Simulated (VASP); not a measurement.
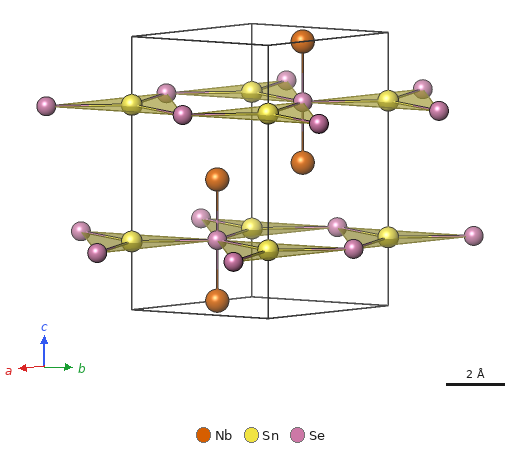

Fig. 1: The structure as given in the input (polyhedral view of the cell of the calculation, seen at an oblique angle; polyhedra are completed across the faces of the cell).

# Run report: Nb₂SnSe, geometry relaxation (part 1 of 8)

- system: Nb₂SnSe (P6₃/mmc, 8 atoms in the cell)
- method: Kohn-Sham DFT of a periodic cell, PBE, VASP PAW PBE potentials, recommended, no spin polarisation (VASP 6.6.1)

The structure was built on a prototype by a generator; it need not be a known phase. The run did not end well.

INCAR:
```
PREC     = Normal         # precision mode
ENCUT    = 520            # plane-wave cutoff, eV
EDIFF    = 1E-4           # SCF threshold, eV
ISMEAR   = 0              # smearing method
SIGMA    = 0.15           # smearing width, eV
LREAL    = F              # projectors in reciprocal space
LASPH    = T              # aspherical terms in the spheres
NELM     = 60             # most SCF steps
ALGO     = Fast           # electronic algorithm
ISIF     = 3              # what is computed and relaxed
LWAVE    = F              # write WAVECAR
LCHARG   = F              # write CHGCAR
GGA      = PE             # functional
IBRION   = 2              # ionic algorithm
NSW      = 24             # ionic steps
EDIFFG   = -0.08          # ionic threshold
```

KPOINTS:
```
Automatic mesh
0
Gamma
  3 3 2
```

POSCAR:
```
Nb2SnSe
1.0
    5.1491042100      0.0000000000      0.0000000000
   -2.5745521100      4.4592550600      0.0000000000
    0.0000000000      0.0000000000      9.5503595300
Nb Sn Se
4 2 2
Direct
    0.3333333300      0.6666666700      0.9718258300
    0.6666666700      0.3333333300      0.4718258300
    0.6666666700      0.3333333300      0.0281741700
    0.3333333300      0.6666666700      0.5281741700
    0.0000000000      0.0000000000      0.2500000000
    0.0000000000      0.0000000000      0.7500000000
    0.3333333300      0.6666666700      0.7500000000
    0.6666666700      0.3333333300      0.2500000000
```

Run on 1 thread of Intel Xeon (Sapphire Rapids), 288 GiB of memory available, shared host.

Command:
```bash
cat potpaw_PBE.64/Nb_sv/POTCAR potpaw_PBE.64/Sn_d/POTCAR potpaw_PBE.64/Se/POTCAR > POTCAR
mpirun -np 1 vasp_std > vasp.out
```

OSZICAR:
```
N       E                     dE             d eps       ncg     rms          rms(c)
DAV:   1     0.133874845936E+04    0.13387E+04   -0.44334E+04   696   0.192E+03
DAV:   2     0.181197613544E+03   -0.11576E+04   -0.11341E+04   660   0.702E+02
DAV:   3    -0.197231938765E+02   -0.20092E+03   -0.19375E+03   952   0.243E+02
DAV:   4    -0.430902456122E+02   -0.23367E+02   -0.22405E+02   960   0.724E+01
DAV:   5    -0.457260012948E+02   -0.26358E+01   -0.25785E+01  1240   0.214E+01    0.146E+01
RMM:   6    -0.442955067602E+02    0.14305E+01   -0.52537E+00   920   0.998E+00    0.676E+00
RMM:   7    -0.442001488159E+02    0.95358E-01   -0.25307E+00   942   0.553E+00    0.234E+00
RMM:   8    -0.442079631041E+02   -0.78143E-02   -0.36844E-01  1049   0.263E+00    0.651E-01
RMM:   9    -0.442232688549E+02   -0.15306E-01   -0.17211E-01  1170   0.150E+00    0.347E-01
RMM:  10    -0.442288645341E+02   -0.55957E-02   -0.65575E-02  1123   0.985E-01    0.189E-01
RMM:  11    -0.442333172702E+02   -0.44527E-02   -0.46369E-02  1114   0.752E-01    0.148E-01
RMM:  12    -0.442360577386E+02   -0.27405E-02   -0.30163E-02  1045   0.613E-01    0.430E-02
RMM:  13    -0.442384300327E+02   -0.23723E-02   -0.24438E-02   982   0.506E-01    0.692E-02
RMM:  14    -0.442402837142E+02   -0.18537E-02   -0.19076E-02   948   0.440E-01    0.306E-02
RMM:  15    -0.442417414468E+02   -0.14577E-02   -0.15202E-02   889   0.388E-01    0.419E-02
RMM:  16    -0.442429930245E+02   -0.12516E-02   -0.12967E-02   855   0.345E-01    0.330E-02
RMM:  17    -0.442440026457E+02   -0.10096E-02   -0.10576E-02   820   0.319E-01    0.266E-02
RMM:  18    -0.442448873670E+02   -0.88472E-03   -0.92937E-03   769   0.295E-01    0.332E-02
RMM:  19    -0.442456228916E+02   -0.73552E-03   -0.78097E-03   729   0.270E-01    0.346E-02
RMM:  20    -0.442462761499E+02   -0.65326E-03   -0.69177E-03   700   0.253E-01    0.545E-02
RMM:  21    -0.442468542102E+02   -0.57806E-03   -0.61996E-03   657   0.240E-01    0.471E-02
RMM:  22    -0.442473465321E+02   -0.49232E-03   -0.53113E-03   622   0.223E-01    0.570E-02
RMM:  23    -0.442477786331E+02   -0.43210E-03   -0.46958E-03   597   0.213E-01    0.539E-02
RMM:  24    -0.442481704567E+02   -0.39182E-03   -0.42780E-03   554   0.205E-01    0.628E-02
RMM:  25    -0.442485212839E+02   -0.35083E-03   -0.38516E-03   546   0.197E-01    0.621E-02
RMM:  26    -0.442488427200E+02   -0.32144E-03   -0.35424E-03   523   0.190E-01    0.703E-02
RMM:  27    -0.442491298959E+02   -0.28718E-03   -0.32034E-03   511   0.184E-01    0.693E-02
RMM:  28    -0.442493959961E+02   -0.26610E-03   -0.29727E-03   504   0.176E-01    0.760E-02
RMM:  29    -0.442496381365E+02   -0.24214E-03   -0.27276E-03   478   0.170E-01    0.759E-02
RMM:  30    -0.442498655834E+02   -0.22745E-03   -0.25686E-03   458   0.164E-01    0.813E-02
RMM:  31    -0.442500786329E+02   -0.21305E-03   -0.24319E-03   467   0.161E-01    0.816E-02
RMM:  32    -0.442502667066E+02   -0.18807E-03   -0.21667E-03   449   0.154E-01    0.866E-02
RMM:  33    -0.442504428692E+02   -0.17616E-03   -0.20441E-03   452   0.153E-01    0.864E-02
RMM:  34    -0.442506041978E+02   -0.16133E-03   -0.18863E-03   424   0.147E-01    0.908E-02
RMM:  35    -0.442507512358E+02   -0.14704E-03   -0.17471E-03   423   0.145E-01    0.912E-02
RMM:  36    -0.442508878524E+02   -0.13662E-03   -0.16321E-03   412   0.140E-01    0.952E-02
RMM:  37    -0.442510224486E+02   -0.13460E-03   -0.16173E-03   403   0.138E-01    0.954E-02
RMM:  38    -0.442511378690E+02   -0.11542E-03   -0.14155E-03   411   0.134E-01    0.992E-02
RMM:  39    -0.442512494005E+02   -0.11153E-03   -0.13747E-03   392   0.132E-01    0.992E-02
RMM:  40    -0.442513479534E+02   -0.98553E-04   -0.12407E-03   397   0.130E-01    0.103E-01
RMM:  41    -0.442514449598E+02   -0.97006E-04   -0.12160E-03   386   0.126E-01    0.103E-01
RMM:  42    -0.442515302771E+02   -0.85317E-04   -0.11078E-03   391   0.125E-01    0.106E-01
RMM:  43    -0.442516147721E+02   -0.84495E-04   -0.10868E-03   382   0.122E-01    0.106E-01
RMM:  44    -0.442516877419E+02   -0.72970E-04   -0.97880E-04   384   0.121E-01
   1 F= -.44251688E+02 E0= -.44151502E+02  d E =-.442517E+02
       N       E                     dE             d eps       ncg     rms          rms(c)
DAV:   1    -0.772401270821E+02   -0.32989E+02   -0.60996E+03   660   0.523E+02    0.472E+01
RMM:   2    -0.546239192884E+02    0.22616E+02   -0.52278E+02   834   0.148E+02    0.270E+01
RMM:   3    -0.419604116906E+02    0.12664E+02   -0.12936E+02   879   0.727E+01    0.131E+01
RMM:   4    -0.416277403942E+02    0.33267E+00   -0.34965E+01   932   0.290E+01    0.594E+00
RMM:   5    -0.419121854472E+02   -0.28445E+00   -0.87353E+00  1010   0.131E+01    0.250E+00
RMM:   6    -0.421528298277E+02   -0.24064E+00   -0.34641E+00   976   0.762E+00    0.116E+00
RMM:   7    -0.423762845769E+02   -0.22345E+00   -0.21219E+00  1055   0.400E+00    0.672E-01
RMM:   8    -0.425898559531E+02   -0.21357E+00   -0.18611E+00  1134   0.280E+00    0.348E-01
RMM:   9    -0.427232229072E+02   -0.13337E+00   -0.13238E+00  1086   0.231E+00    0.154E-01
RMM:  10    -0.428317415672E+02   -0.10852E+00   -0.10921E+00  1084   0.193E+00    0.177E-01
RMM:  11    -0.429171273720E+02   -0.85386E-01   -0.85373E-01  1016   0.167E+00    0.244E-01
RMM:  12    -0.429993438538E+02   -0.82216E-01   -0.81322E-01  1000   0.154E+00    0.450E-01
RMM:  13    -0.430711382919E+02   -0.71794E-01   -0.67044E-01   946   0.140E+00    0.545E-01
RMM:  14    -0.431564349938E+02   -0.85297E-01   -0.70443E-01   922   0.130E+00    0.637E-01
RMM:  15    -0.432286442363E+02   -0.72209E-01   -0.71093E-01   890   0.122E+00    0.658E-01
RMM:  16    -0.432872310840E+02   -0.58587E-01   -0.56968E-01   892   0.117E+00    0.770E-01
RMM:  17    -0.433440048264E+02   -0.56774E-01   -0.56360E-01   878   0.108E+00    0.854E-01
RMM:  18    -0.433925285523E+02   -0.48524E-01   -0.46697E-01   930   0.106E+00    0.991E-01
RMM:  19    -0.434390006648E+02   -0.46472E-01   -0.46961E-01   848   0.980E-01    0.103E+00
RMM:  20    -0.434750714246E+02   -0.36071E-01   -0.36086E-01   771   0.920E-01    0.107E+00
RMM:  21    -0.435113900340E+02   -0.36319E-01   -0.37248E-01   771   0.867E-01    0.107E+00
RMM:  22    -0.435396435748E+02   -0.28254E-01   -0.28771E-01   728   0.830E-01    0.107E+00
RMM:  23    -0.435685266836E+02   -0.28883E-01   -0.29507E-01   711   0.784E-01    0.108E+00
RMM:  24    -0.435886193279E+02   -0.20093E-01   -0.21490E-01   749   0.776E-01    0.104E+00
RMM:  25    -0.436058655538E+02   -0.17246E-01   -0.20184E-01   837   0.767E-01    0.953E-01
RMM:  26    -0.436189798058E+02   -0.13114E-01   -0.14120E-01   720   0.720E-01    0.974E-01
RMM:  27    -0.436349240334E+02   -0.15944E-01   -0.16218E-01   666   0.680E-01    0.975E-01
RMM:  28    -0.436446286119E+02   -0.97046E-02   -0.10209E-01   645   0.665E-01    0.987E-01
RMM:  29    -0.436554161697E+02   -0.10788E-01   -0.11200E-01   668   0.640E-01    0.101E+00
RMM:  30    -0.436634274838E+02   -0.80113E-02   -0.85168E-02   602   0.630E-01    0.102E+00
RMM:  31    -0.436717512146E+02   -0.83237E-02   -0.88571E-02   564   0.610E-01    0.102E+00
RMM:  32    -0.436788409227E+02   -0.70897E-02   -0.74853E-02   567   0.604E-01    0.104E+00
RMM:  33    -0.436864976067E+02   -0.76567E-02   -0.77554E-02   617   0.589E-01    0.105E+00
RMM:  34    -0.436924338792E+02   -0.59363E-02   -0.66040E-02   635   0.591E-01    0.106E+00
RMM:  35    -0.436988934734E+02   -0.64596E-02   -0.69016E-02   552   0.567E-01    0.107E+00
RMM:  36    -0.437039249351E+02   -0.50315E-02   -0.58965E-02   596   0.568E-01    0.107E+00
RMM:  37    -0.437089683951E+02   -0.50435E-02   -0.61674E-02   570   0.557E-01    0.105E+00
RMM:  38    -0.437133157483E+02   -0.43474E-02   -0.52899E-02   600   0.556E-01    0.104E+00
RMM:  39    -0.437181854518E+02   -0.48697E-02   -0.55786E-02   564   0.539E-01    0.104E+00
RMM:  40    -0.437224583143E+02   -0.42729E-02   -0.47880E-02   525   0.537E-01    0.105E+00
RMM:  41    -0.437271214659E+02   -0.46632E-02   -0.51523E-02   492   0.522E-01    0.105E+00
RMM:  42    -0.437310489225E+02   -0.39275E-02   -0.43795E-02   508   0.521E-01    0.106E+00
RMM:  43    -0.437350225959E+02   -0.39737E-02   -0.47218E-02   544   0.509E-01    0.106E+00
RMM:  44    -0.437386879572E+02   -0.36654E-02   -0.40885E-02   516   0.510E-01    0.106E+00
RMM:  45    -0.437425462047E+02   -0.38582E-02   -0.43606E-02   476   0.495E-01    0.107E+00
RMM:  46    -0.437462034377E+02   -0.36572E-02   -0.40935E-02   478   0.495E-01    0.107E+00
RMM:  47    -0.437495662978E+02   -0.33629E-02   -0.40205E-02   582   0.491E-01    0.107E+00
RMM:  48    -0.437519835002E+02   -0.24172E-02   -0.36559E-02   581   0.495E-01    0.106E+00
RMM:  49    -0.437549931212E+02   -0.30096E-02   -0.37110E-02   572   0.481E-01    0.105E+00
RMM:  50    -0.437578632683E+02   -0.28701E-02   -0.34731E-02   546   0.479E-01    0.106E+00
RMM:  51    -0.437607975596E+02   -0.29343E-02   -0.34340E-02   502   0.469E-01    0.106E+00
RMM:  52    -0.437604049888E+02    0.39257E-03   -0.28249E-02   702   0.510E-01    0.999E-01
RMM:  53    -0.437629145084E+02   -0.25095E-02   -0.32358E-02   583   0.481E-01    0.999E-01
RMM:  54    -0.437643818186E+02   -0.14673E-02   -0.25000E-02   537   0.475E-01    0.986E-01
RMM:  55    -0.437669554457E+02   -0.25736E-02   -0.31005E-02   539   0.462E-01    0.992E-01
RMM:  56    -0.437687970806E+02   -0.18416E-02   -0.24034E-02   545   0.453E-01    0.993E-01
RMM:  57    -0.437688065619E+02   -0.94813E-05   -0.31227E-02   862   0.554E-01    0.872E-01
RMM:  58    -0.437701651130E+02   -0.13586E-02   -0.19907E-02   674   0.477E-01    0.874E-01
RMM:  59    -0.437718391333E+02   -0.16740E-02   -0.22763E-02   546   0.439E-01    0.881E-01
RMM:  60    -0.437730186777E+02   -0.11795E-02   -0.17254E-02   545   0.441E-01
   2 F= -.43773019E+02 E0= -.43739617E+02  d E =0.478669E+00
       N       E                     dE             d eps       ncg     rms          rms(c)
DAV:   1    -0.477983312239E+02   -0.40265E+01   -0.30749E+02   716   0.102E+02    0.114E+01
RMM:   2    -0.456384402191E+02    0.21599E+01   -0.15408E+01   749   0.244E+01    0.535E+00
RMM:   3    -0.450984383674E+02    0.54000E+00   -0.50315E+00   866   0.118E+01    0.187E+00
RMM:   4    -0.451654456577E+02   -0.67007E-01   -0.13678E+00   985   0.495E+00    0.669E-01
RMM:   5    -0.452321432231E+02   -0.66698E-01   -0.63720E-01  1082   0.248E+00    0.484E-01
RMM:   6    -0.452765250902E+02   -0.44382E-01   -0.42111E-01  1077   0.153E+00    0.251E-01
RMM:   7    -0.453167183725E+02   -0.40193E-01   -0.38784E-01  1093   0.110E+00    0.108E-01
RMM:   8    -0.453435047514E+02   -0.26786E-01   -0.26198E-01  1029   0.910E-01    0.838E-02
RMM:   9    -0.453678965530E+02   -0.24392E-01   -0.24315E-01   930   0.763E-01    0.572E-02
RMM:  10    -0.453841636951E+02   -0.16267E-01   -0.16270E-01   863   0.689E-01    0.465E-02
RMM:  11    -0.453992592054E+02   -0.15096E-01   -0.15288E-01   827   0.605E-01    0.463E-02
RMM:  12    -0.454101261200E+02   -0.10867E-01   -0.11028E-01   767   0.563E-01    0.571E-02
RMM:  13    -0.454216146576E+02   -0.11489E-01   -0.11720E-01   730   0.515E-01    0.426E-02
RMM:  14    -0.454298291826E+02   -0.82145E-02   -0.84304E-02   685   0.494E-01    0.945E-02
RMM:  15    -0.454394549835E+02   -0.96258E-02   -0.98676E-02   704   0.459E-01    0.879E-02
RMM:  16    -0.454458772014E+02   -0.64222E-02   -0.66568E-02   637   0.438E-01    0.146E-01
RMM:  17    -0.454536410374E+02   -0.77638E-02   -0.80190E-02   622   0.407E-01    0.102E-01
RMM:  18    -0.454584234721E+02   -0.47824E-02   -0.50154E-02   631   0.399E-01    0.159E-01
RMM:  19    -0.454647750215E+02   -0.63515E-02   -0.65674E-02   582   0.376E-01    0.117E-01
RMM:  20    -0.454683199617E+02   -0.35449E-02   -0.38018E-02   553   0.369E-01    0.153E-01
RMM:  21    -0.454732735260E+02   -0.49536E-02   -0.52374E-02   563   0.348E-01    0.111E-01
RMM:  22    -0.454758793181E+02   -0.26058E-02   -0.28681E-02   551   0.344E-01    0.139E-01
RMM:  23    -0.454797156594E+02   -0.38363E-02   -0.41092E-02   517   0.329E-01    0.110E-01
RMM:  24    -0.454814821001E+02   -0.17664E-02   -0.20276E-02   488   0.326E-01    0.144E-01
RMM:  25    -0.454846728690E+02   -0.31908E-02   -0.34702E-02   460   0.309E-01    0.115E-01
RMM:  26    -0.454859645775E+02   -0.12917E-02   -0.15636E-02   459   0.309E-01    0.148E-01
RMM:  27    -0.454884903182E+02   -0.25257E-02   -0.28067E-02   438   0.294E-01    0.119E-01
RMM:  28    -0.454892974945E+02   -0.80718E-03   -0.10732E-02   431   0.295E-01    0.150E-01
RMM:  29    -0.454913470707E+02   -0.20496E-02   -0.23360E-02   425   0.284E-01    0.124E-01
RMM:  30    -0.454918662370E+02   -0.51917E-03   -0.78839E-03   414   0.283E-01    0.155E-01
RMM:  31    -0.454936454259E+02   -0.17792E-02   -0.20715E-02   422   0.274E-01    0.130E-01
RMM:  32    -0.454939279680E+02   -0.28254E-03   -0.55741E-03   392   0.273E-01    0.156E-01
RMM:  33    -0.454953133044E+02   -0.13853E-02   -0.16790E-02   398   0.265E-01    0.133E-01
RMM:  34    -0.454953730169E+02   -0.59712E-04   -0.33851E-03   379   0.264E-01    0.158E-01
RMM:  35    -0.454965382645E+02   -0.11652E-02   -0.14618E-02   372   0.256E-01    0.136E-01
RMM:  36    -0.454964588195E+02    0.79445E-04   -0.20497E-03   373   0.258E-01    0.161E-01
RMM:  37    -0.454974523387E+02   -0.99352E-03   -0.12953E-02   375   0.250E-01    0.138E-01
RMM:  38    -0.454972660150E+02    0.18632E-03   -0.10299E-03   359   0.251E-01    0.162E-01
RMM:  39    -0.454981311345E+02   -0.86512E-03   -0.11727E-02   358   0.245E-01    0.140E-01
RMM:  40    -0.454979149064E+02    0.21623E-03   -0.82051E-04   348   0.248E-01    0.166E-01
RMM:  41    -0.454986766889E+02   -0.76178E-03   -0.10801E-02   350   0.241E-01    0.144E-01
RMM:  42    -0.454983725602E+02    0.30413E-03    0.26326E-05   347   0.242E-01    0.168E-01
RMM:  43    -0.454990356667E+02   -0.66311E-03   -0.98212E-03   351   0.235E-01    0.146E-01
RMM:  44    -0.454986712456E+02    0.36442E-03    0.54555E-04   337   0.239E-01    0.169E-01
RMM:  45    -0.454992725443E+02   -0.60130E-03   -0.92656E-03   338   0.232E-01    0.148E-01
RMM:  46    -0.454988283409E+02    0.44420E-03    0.13353E-03   342   0.236E-01    0.170E-01
RMM:  47    -0.454993450067E+02   -0.51667E-03   -0.84961E-03   333   0.230E-01    0.147E-01
RMM:  48    -0.454988399577E+02    0.50505E-03    0.17893E-03   347   0.236E-01    0.170E-01
RMM:  49    -0.454992770350E+02   -0.43708E-03   -0.77645E-03   328   0.226E-01    0.149E-01
RMM:  50    -0.454987703545E+02    0.50668E-03    0.17608E-03   327   0.230E-01    0.171E-01
RMM:  51    -0.454991398964E+02   -0.36954E-03   -0.71628E-03   328   0.225E-01    0.151E-01
RMM:  52    -0.454985596925E+02    0.58020E-03    0.24131E-03   364   0.228E-01    0.172E-01
RMM:  53    -0.454988787074E+02   -0.31901E-03   -0.67426E-03   335   0.223E-01    0.149E-01
RMM:  54    -0.454982674501E+02    0.61126E-03    0.26622E-03   324   0.228E-01    0.172E-01
RMM:  55    -0.454985451145E+02   -0.27766E-03   -0.64017E-03   317   0.221E-01    0.153E-01
RMM:  56    -0.454979058104E+02    0.63930E-03    0.28607E-03   310   0.226E-01    0.174E-01
RMM:  57    -0.454981826661E+02   -0.27686E-03   -0.65361E-03   470   0.232E-01    0.201E-01
RMM:  58    -0.454975009255E+02    0.68174E-03    0.32084E-03   440   0.230E-01    0.255E-01
RMM:  59    -0.454977699710E+02   -0.26905E-03   -0.64771E-03   437   0.225E-01    0.251E-01
RMM:  60    -0.454970668594E+02    0.70311E-03    0.33297E-03   410   0.227E-01
   3 F= -.45497067E+02 E0= -.45456171E+02  d E =-.124538E+01
       N       E                     dE             d eps       ncg     rms          rms(c)
DAV:   1    -0.475479690491E+02   -0.20502E+01   -0.12468E+02   668   0.661E+01    0.724E+00
RMM:   2    -0.465957146592E+02    0.95225E+00   -0.64624E+00   780   0.158E+01    0.347E+00
RMM:   3    -0.463387092364E+02    0.25701E+00   -0.18867E+00   853   0.814E+00    0.113E+00
RMM:   4    -0.463645143184E+02   -0.25805E-01   -0.48645E-01   942   0.338E+00    0.451E-01
RMM:   5    -0.463817348928E+02   -0.17221E-01   -0.20170E-01  1016   0.180E+00    0.326E-01
RMM:   6    -0.463916127833E+02   -0.98779E-02   -0.10136E-01  1066   0.100E+00    0.186E-01
RMM:   7    -0.463991718685E+02   -0.75591E-02   -0.78586E-02  1043   0.684E-01    0.103E-01
RMM:   8    -0.464042485523E+02   -0.50767E-02   -0.52832E-02   950   0.550E-01    0.362E-02
RMM:   9    -0.464089360490E+02   -0.46875E-02   -0.49083E-02   827   0.448E-01    0.351E-02
RMM:  10    -0.464122548020E+02   -0.33188E-02   -0.34833E-02   763   0.393E-01    0.294E-02
RMM:  11    -0.464152948880E+02   -0.30401E-02   -0.32139E-02   711   0.343E-01    0.490E-02
RMM:  12    -0.464174091814E+02   -0.21143E-02   -0.22501E-02   663   0.318E-01    0.526E-02
RMM:  13    -0.464196118700E+02   -0.22027E-02   -0.23541E-02   610   0.291E-01    0.707E-02
RMM:  14    -0.464208641360E+02   -0.12523E-02   -0.13743E-02   611   0.277E-01    0.552E-02
RMM:  15    -0.464226344851E+02   -0.17703E-02   -0.19038E-02   569   0.259E-01    0.738E-02
RMM:  16    -0.464234596394E+02   -0.82515E-03   -0.93762E-03   530   0.249E-01    0.661E-02
RMM:  17    -0.464249443107E+02   -0.14847E-02   -0.16071E-02   508   0.235E-01    0.834E-02
RMM:  18    -0.464255340549E+02   -0.58974E-03   -0.70067E-03   527   0.229E-01    0.670E-02
RMM:  19    -0.464267969795E+02   -0.12629E-02   -0.13812E-02   525   0.217E-01    0.753E-02
RMM:  20    -0.464272430559E+02   -0.44608E-03   -0.55138E-03   521   0.213E-01    0.583E-02
RMM:  21    -0.464283390855E+02   -0.10960E-02   -0.12043E-02   455   0.200E-01    0.750E-02
RMM:  22    -0.464286745747E+02   -0.33549E-03   -0.43534E-03   418   0.198E-01    0.615E-02
RMM:  23    -0.464296410257E+02   -0.96645E-03   -0.10726E-02   388   0.189E-01    0.773E-02
RMM:  24    -0.464298925231E+02   -0.25150E-03   -0.34877E-03   375   0.188E-01    0.660E-02
RMM:  25    -0.464307431562E+02   -0.85063E-03   -0.95538E-03   375   0.181E-01    0.799E-02
RMM:  26    -0.464309269382E+02   -0.18378E-03   -0.27914E-03   348   0.182E-01    0.693E-02
RMM:  27    -0.464316866137E+02   -0.75968E-03   -0.86222E-03   351   0.174E-01    0.812E-02
RMM:  28    -0.464318123020E+02   -0.12569E-03   -0.22025E-03   333   0.172E-01    0.712E-02
RMM:  29    -0.464324908940E+02   -0.67859E-03   -0.77912E-03   330   0.166E-01    0.828E-02
RMM:  30    -0.464325738595E+02   -0.82965E-04   -0.17683E-03   323   0.166E-01    0.733E-02
```

The PBE cell relaxation behind this (8 atoms in its input) lasted 37 min of wall time on one MPI rank of Intel Xeon Platinum 8488C (Sapphire Rapids). The machine was shared with other jobs.
